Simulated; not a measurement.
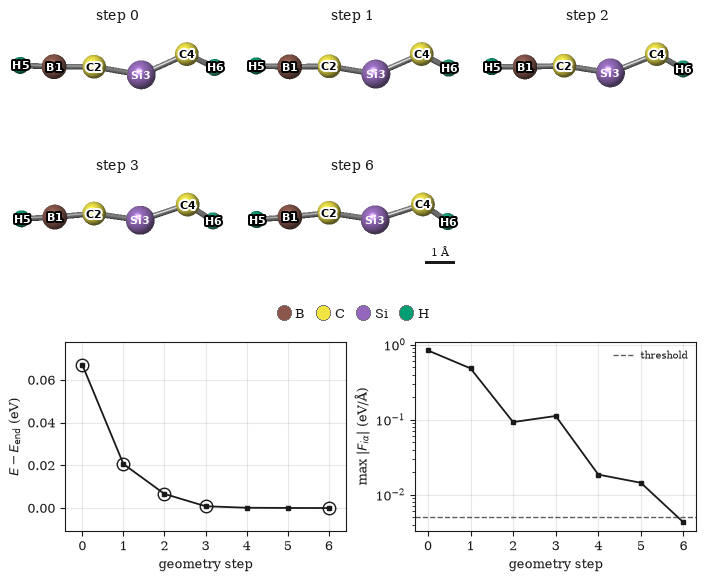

Frames of a relaxation of C2H2BSi (charge +1), marked on the history of the run. Style: ball-and-stick. Shown at a tilt.



Theory: RKS PBE0-D4/def2-TZVP. Settings: force threshold 0.005 eV/Å; at most 200 steps.

Question: Describe the path.

Answer: After 6 geometry steps the energy has fallen by 0.067 eV. Largest force component: 0.84 eV/Å at the start, 0.0043 eV/Å at the end. The atom that moves furthest after the best rigid fit is Si3 (0.18 Å). Largest moves by element: Si 0.18 Å, H 0.16 Å, C 0.14 Å, B 0.03 Å. Near-neighbour distances that change, for instance: C2–Si3 1.694 → 1.651 Å, B1–H5 1.193 → 1.171 Å, B1–C2 1.409 → 1.390 Å, C4–H6 1.114 → 1.096 Å. Among the angles between lasting bonds that change: C2–Si3–C4 143.9° → 151.5°, B1–C2–Si3 169.6° → 164.1°, Si3–C4–H6 127.0° → 124.7°. From step 0 to 1: H6 moves most (0.04 Å), energy −0.046 eV. From step 1 to 2: Si3 moves most (0.05 Å), energy −0.014 eV. From step 2 to 3: Si3 moves most (0.10 Å), energy −0.006 eV. From step 3 to 6: C and H atoms move most (0.03 Å), energy −0.001 eV.

Cost: the PBE0-D4/def2-TZVP run behind this (6 atoms in its input) took 21 s of wall time on 2 threads of Arm Neoverse V1. Command: `dft run in.yaml --threads 2 --pin off --events-out ev --progress --plain --max-ram 4352MiB`. The host was shared, and the program was a development build.
